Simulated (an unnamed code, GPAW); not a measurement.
# Geometry or basis: what sets the conductance of a Pd chain with one Cu atom in line, part 2 of 4

How well does a Pd chain with one Cu atom in line conduct once its atoms have relaxed, and how much do cheaper levels lose?

GPAW 26.7.0 and the unnamed code; unnamed-code plane waves; relaxation of the junction with the lead ends held; PAW set soft_1 (the session's first sound run).

So far. Step 2 (Relaxing the atoms): The relaxation lowered the energy of the cell by 0.0982 eV.

**3. Plane-wave reference (PBE)**

A plane-wave run comes first: its basis does not favour the atoms, so it serves as the reference for the orbital bases.

This step: unnamed-code plane waves; Landauer transmission by layers, zero bias; PAW set soft_1 (unnamed code).

Contents of input.yaml:

```yaml
crystal:
  lattice:
    - [9.0, 0.0, 0.0]
    - [0.0, 9.0, 0.0]
    - [0.0, 0.0, 42.246]
  atoms:
    - { symbol: Pd, position: [0.5, 0.5, 0.0295886001] }
    - { symbol: Pd, position: [0.5, 0.5, 0.0887658003] }
    - { symbol: Pd, position: [0.5, 0.5, 0.1479430005] }
    - { symbol: Pd, position: [0.5, 0.5, 0.2071202007] }
    - { symbol: Pd, position: [0.5, 0.5, 0.2662974009] }
    - { symbol: Pd, position: [0.5, 0.5, 0.3254746011] }
    - { symbol: Pd, position: [0.5036568202, 0.5232231264, 0.3853539388] }
    - { symbol: Pd, position: [0.4913681962, 0.4495189295, 0.4446274847] }
    - { symbol: Cu, position: [0.5011517764, 0.5274107962, 0.5000663125] }
    - { symbol: Pd, position: [0.4991639356, 0.4480069975, 0.5554447681] }
    - { symbol: Pd, position: [0.4981136478, 0.5238040913, 0.6146573696] }
    - { symbol: Pd, position: [0.5, 0.5, 0.6745253989] }
    - { symbol: Pd, position: [0.5, 0.5, 0.7337025991] }
    - { symbol: Pd, position: [0.5, 0.5, 0.7928797993] }
    - { symbol: Pd, position: [0.5, 0.5, 0.8520569995] }
    - { symbol: Pd, position: [0.5, 0.5, 0.9112341997] }
    - { symbol: Pd, position: [0.5, 0.5, 0.9704113999] }
kpoints:
  mp_grid: { grid: [1, 1, 2] }
hamiltonian:
  xc: pbe
  pseudopotentials: { kind: paw, paw: { folder: soft_1 } }
scf:
  occupations: { method: fermi_dirac, width: 0.1 }
output:
  transmission:
    leads: [[0, 1]]
    e_range: [-2, 2]
    de: 0.025
    kmesh: [1, 1]
    reduced_basis: true
  write_potential: true
  write_density: true
  volumetric_format: npy
  elf: true
```

Started as:

```console
> dft run input.yaml --threads 4 --pin off --max-ram 8192MiB --backend cpu --events-out ev --progress --plain --runs-dir out
```

Numbers of over 12 decimals in the logs are rounded to 6 here.

The program printed:

```text
[...]
Crystal: 17 atoms, lattice volume = 3421.926 Å³
Basis set: ecut = 420 eV, 66897 PW (Γ)
Bands: 185, of which v1, the nominal top of the filled ones, is band 154 counted from 1 (153 counted from 0)
Symmetry: 1 space group operations
[...]
k-points: 2
[...]
SCF iter   1: F=—  HF=-118166.381462 eV  |F-HF|=—  |Δ(HF+E_count)|=         —  Δρ=4.56e-2  dr2=1.18e2  ethr=3.10e-3  ⟨swp⟩=13.5  Hψ=1707  notcnv=0
[...]
SCF iter  19: F=-118150.186325 eV  HF=-118150.186325 eV  |F-HF|=2.73e-8  |Δ(HF+E_count)|=   6.52e-9  Δρ=7.44e-7  dr2=3.10e-8  ethr=3.26e-11  ⟨swp⟩=25.0  Hψ=1729  notcnv=0
SCF 1 converged in 19 iterations: F = -118150.186325 eV  dr2 = 3.10e-8
[...]
transmission: 53 of 318 steps passed
transmission: 106 of 318 steps passed
[...]
transmission: 318 of 318 steps passed
WARN: The output density's exchange-correlation potential varies sharply where the density is thin. Do not read a vacuum level from v_tot or v_xc, or from such a field of the output density. On a cell that repeats whose density bears no net charge and no dipole along the vacuum's axis use v_es (v_loc + v_h of the components); under efield.dipole_correction with no amplitude use v_es + v_field, which holds any externa [...]
SCF converged after 19 iterations
Free energy (F): -118150.186325 eV
[...]
Internal energy: -118148.461035 eV  (E = F + TS)
E sigma→0 (E₀):  -118149.323680 eV
Entropy (-TS):   -1.725290 eV (-101.488 meV/atom)
Fermi energy:    -3.478463 eV
[...]
--- Band table (eV) ---
  k-point 0: bands = [... 150 lower, -3.5711, -3.5163, -3.5049, -3.4774, -3.4482, -3.4115, -3.4056, -3.3705, ... 27 higher]
  k-point 1: bands = [... 150 lower, -3.5779, -3.5754, -3.5225, -3.4651, -3.4491, -3.4149, -3.3763, -3.3744, ... 27 higher]
--- Transmission ---
  basis      : 717 plane waves across, 53 finite elements along
  points     : 1, standing for a mesh of 1 x 1
  filling    : by the input's occupations and mesh, since the crystals that have channels conduct as metals do. If one of these is a semiconductor, that mesh has misplaced its level
  energies   : 161 from -2.000000 to 2.000000 eV about the Fermi level, 0.025000 eV apart; the leads are filled to 0.000000 eV, and channels, transmission and decay are at 0.000000 eV
  crystal 0  : Pd1, at the sites [0, 1], period 2.5000 Å, over 30.00 Å; its Hamiltonian steps by up to 0.2 meV
    offset         : up to 0.0000 Å between an atom of the period and one for which it stands
    filled         : 10.6 meV under the level at which it is neutral
    channels       : 4.000000e0 a spin
    conductance    : 3.8152e14 S/m² at 300 K; may be off by some 0.0 % by where its bands' edges are placed, 0.1 % from the distance to neutral
  junction   : crystal 0 to crystal 0, 0.70 to 40.44 Å
    transmission   : 1.591656e0 a spin
    error estimate : 4.890978e-4 a spin from the reduction of the transverse basis, at the most 9.293300e-3 at -1.625000 eV
    conductance    : 1.5062e14 S/m² at 300 K (1.5075e14 on every other energy)
    error estimate : 0.1 % from the energy spacing and 0.0 % from band edges of the leads and from resonances (wavevectors taken as independent; lower de), 0.1 % from the reduction of the transverse basis, 0.1 % from the steps of its leads' Hamiltonians or their offsets (lay more layers), 2.8 % from the distance to neutral
    resistance     : 4.0179e-3 Ω µm² beyond half of each lead's own
```

Wall time 2.6 min (4 threads of Arm Neoverse V1, shared host); peak memory 5.4 GiB; 8 min of CPU time.

The column dr2 measures how far the density is from self-consistency, as an energy; F and HF (Harris–Foulkes) agree once it is small.

Numbers from this step:

- lead level: 0 eV from the Fermi level
- transmission at the Fermi level (one spin): 1.592
- open channels of the lead at the Fermi level (one spin): 4
- step of the potential along the lead: 0.2 meV
- offset of the lead: 0 Å
- filling of the lead less its bulk value, in size: 10.6 meV
- conductance: 1.575 G₀

One spin. Table of transmission, zone mean by energy, zero at the Fermi level:

```
energy (eV)  transmission, zone mean
     -2.000                     1.12
     -1.800                     1.90
     -1.600                     2.25
     -1.400                     2.83
     -1.200                     2.99
     -1.000                     2.22
     -0.875                     2.88
     -0.800                     2.70
     -0.625                     2.72
     -0.600                     2.57
     -0.400                     2.09
     -0.350                     2.15
     -0.200                     2.03
      0.000                     1.59
      0.200                    0.927
      0.400                    0.940
      0.600                    0.961
      0.800                    0.976
      1.000                    0.987
      1.200                    0.994
      1.400                    0.998
      1.600                    0.999
      1.800                    1.000
      2.000                    1.000
```

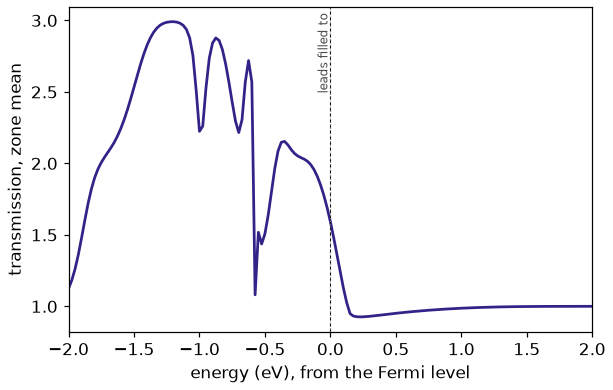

Transmission, zone mean, plotted against energy.

One spin. Open channels, zone mean against energy, zero at the Fermi level:

```
energy (eV)  open channels, zone mean
     -2.000                         3
     -1.500                         3
     -1.000                         5
     -0.500                         4
      0.000                         4
      0.500                         1
      1.000                         1
      1.500                         1
      2.000                         1
```

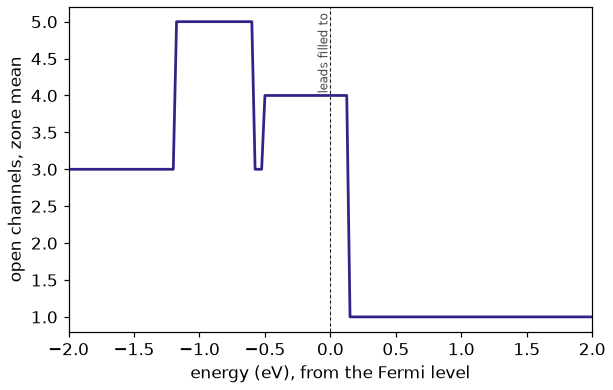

Open channels, zone mean, plotted against energy.

Crystal 0, spin -, k parallel (0, 0); distinct values, listed up to 1.5 1/Å. The Im kz of the slowest decaying states by energy, zero at the Fermi level:

```
energy (eV)  decay 1 (Å⁻¹)  decay 2 (Å⁻¹)  decay 3 (Å⁻¹)  decay 4 (Å⁻¹)
     -2.000          0.728          0.818          0.819           1.35
     -1.500          0.542          0.543          0.595           1.30
     -1.000          0.418           1.25           1.26           1.37
     -0.500          0.266          0.266           1.20           1.21
      0.000          0.656          0.656           1.15           1.15
      0.500          0.205          0.205          0.266          0.825
      1.000          0.289          0.289          0.411          0.933
      1.500          0.324          0.324          0.509          0.957
      2.000          0.327          0.327          0.582          0.884
```

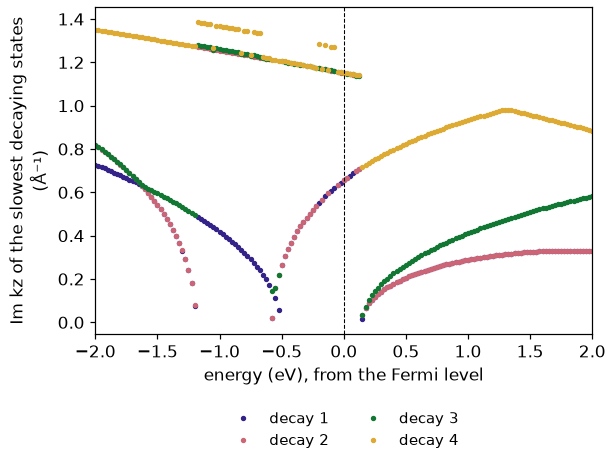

Im kz of the slowest decaying states against energy.

Crystal 0, spin -, k parallel (0, 0). The Re kz of states that move upwards by energy, zero at the Fermi level:

```
energy (eV)  channel 1 (Å⁻¹)  channel 2 (Å⁻¹)  channel 3 (Å⁻¹)  channel 4 (Å⁻¹)  channel 5 (Å⁻¹)
     -2.000           -0.781           -0.781            0.603                -                -
     -1.500           -0.616           -0.615            0.689                -                -
     -1.000           -0.470           -0.470            0.486            0.486            0.783
     -0.500           -0.325           -0.325           0.0764            0.899                -
      0.000           -0.141           -0.140            0.425             1.08                -
      0.500            0.584                -                -                -                -
      1.000            0.695                -                -                -                -
      1.500            0.781                -                -                -                -
      2.000            0.853                -                -                -                -
```

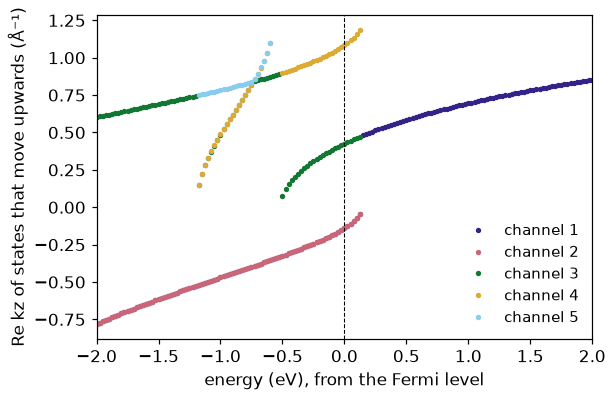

Re kz of states that move upwards, plotted against energy.

The electrostatic potential energy of an electron (with the applied field's), less the Fermi level, planar mean oscillates, so the rows of the table below give means over windows of 2.49 Å about each position, cut where the curve ends. Its first 14 maxima inside the range that stand out by 2 % of the span (Å: eV): 2.5: 5.04, 5.0: 5.04, 7.5: 5.04, 10.0: 5.03, 12.5: 5.03, 15.0: 5.01, 17.6: 4.91, 19.9: 4.92, 22.3: 4.92, 24.8: 4.91, 27.3: 5.01, 29.8: 5.03, 32.3: 5.03, 34.8: 5.04. Its first 14 minima: 1.3: 3.38, 3.8: 3.37, 6.3: 3.37, 8.8: 3.37, 11.3: 3.36, 13.8: 3.34, 16.3: 3.28, 18.8: 3.26, 21.1: 3.50, 23.5: 3.26, 26.0: 3.28, 28.5: 3.34, 31.0: 3.36, 33.4: 3.37.

Electrostatic potential energy of an electron (with the applied field's), less the Fermi level, planar mean against z; means over each step:

```
z (Å)  electrostatic potential energy of an electron (with the applied field's), less the Fermi level, planar mean (eV)
 1.25                                                                                                              4.26
 3.74                                                                                                              4.26
 6.23                                                                                                              4.26
 8.71                                                                                                              4.25
11.21                                                                                                              4.25
13.70                                                                                                              4.24
16.19                                                                                                              4.18
18.68                                                                                                              4.16
21.17                                                                                                              4.32
23.66                                                                                                              4.16
26.15                                                                                                              4.19
28.64                                                                                                              4.24
31.13                                                                                                              4.25
33.62                                                                                                              4.25
36.10                                                                                                              4.26
38.59                                                                                                              4.26
41.09                                                                                                              4.18
```

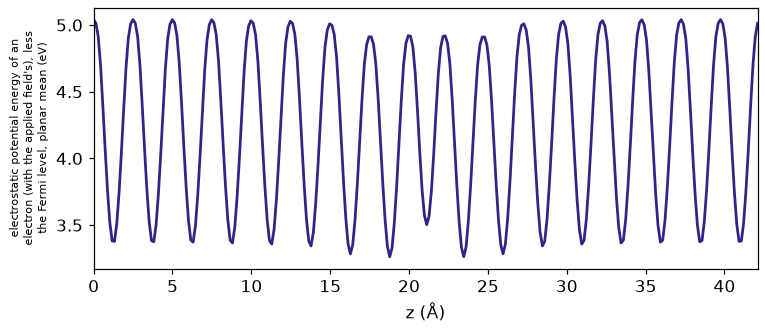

Electrostatic potential energy of an electron (with the applied field's), less the Fermi level, planar mean, plotted against z.

The valence density, planar mean oscillates, so the rows of the table below give means over windows of 2.49 Å about each position, cut where the curve ends. Its first 14 maxima inside the range that stand out by 2 % of the span (Å: e/Å³): 1.3: 0.213, 3.8: 0.214, 6.3: 0.214, 8.8: 0.215, 11.3: 0.215, 13.8: 0.215, 16.3: 0.216, 18.8: 0.216, 21.1: 0.344, 23.5: 0.216, 26.0: 0.216, 28.5: 0.215, 31.0: 0.215, 33.4: 0.215. Its first 14 minima: 2.5: 0.0148, 5.0: 0.0148, 7.5: 0.0149, 10.0: 0.0149, 12.5: 0.0149, 15.0: 0.0144, 17.6: 0.0143, 20.1: 0.0147, 22.1: 0.0147, 24.6: 0.0144, 27.3: 0.0144, 29.8: 0.0149, 32.3: 0.0149, 34.8: 0.0149.

Valence density, planar mean against z; means over each step:

```
z (Å)  valence density, planar mean (e/Å³)
 1.25                               0.0892
 3.74                               0.0892
 6.23                               0.0892
 8.71                               0.0892
11.21                               0.0892
13.70                               0.0891
16.19                               0.0891
18.68                               0.0893
21.17                               0.0959
23.66                               0.0892
26.15                               0.0891
28.64                               0.0892
31.13                               0.0892
33.62                               0.0892
36.10                               0.0892
38.59                               0.0892
41.09                               0.0967
```

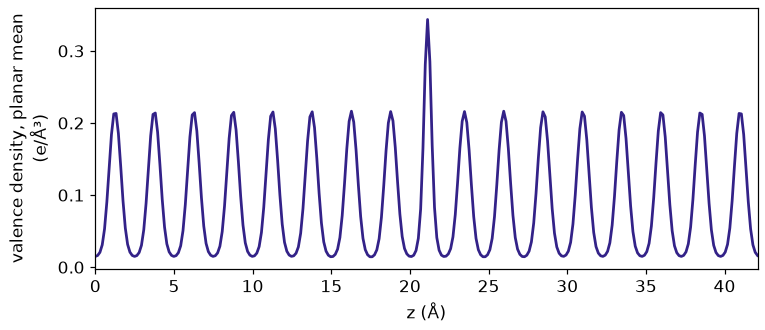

Valence density, planar mean, plotted against z.

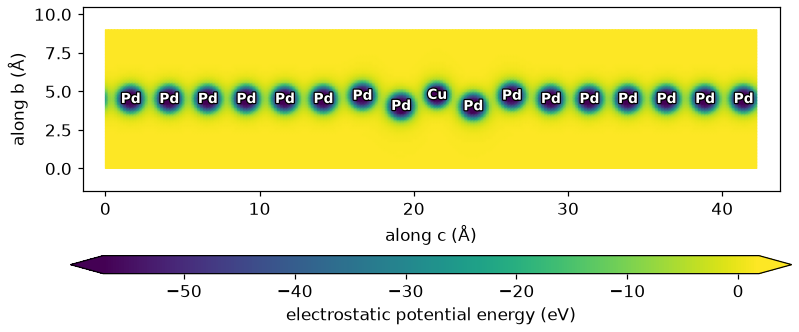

Electrostatic potential energy in the cb plane at fractional x = 0.491, with atoms of Pd and Cu within 0.2 Å of it. With pseudopotentials it is smooth inside the atoms' cores, unlike the true potential.

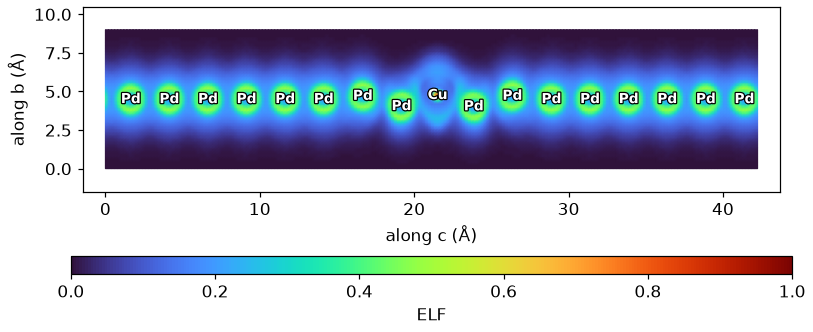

ELF in the cb plane at fractional x = 0.491, with atoms of Pd and Cu within 0.2 Å of it. It is the smooth field of the valence electrons, not physical close to the nuclei.

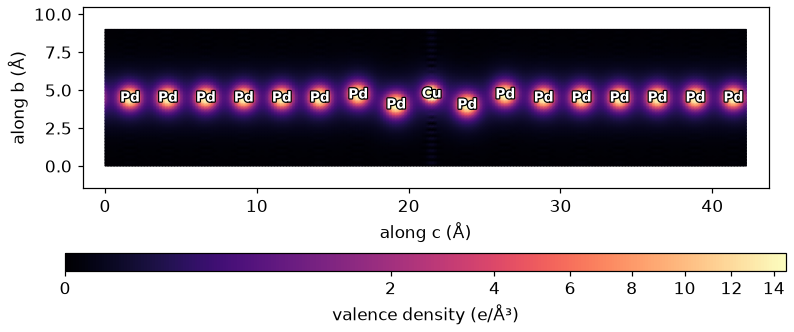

Valence density in the cb plane at fractional x = 0.491, with atoms of Pd and Cu within 0.2 Å of it. It is the smooth field of the valence electrons, not physical close to the nuclei. The colour scale is stretched toward low values.

T at the Fermi level is 1.59 of 4 open channels a spin.

(Continued in part 3 of 4.)

[Logs are printed without paths, hosts, clocks, repeated set-up lines and the standing remarks that a program may print on its own settings, such as how far it seeks lower states.]

[Hosts, paths, dates, database ids (printed as entryN), source tags and the programs' standing remarks are cut or masked in the printed files.]
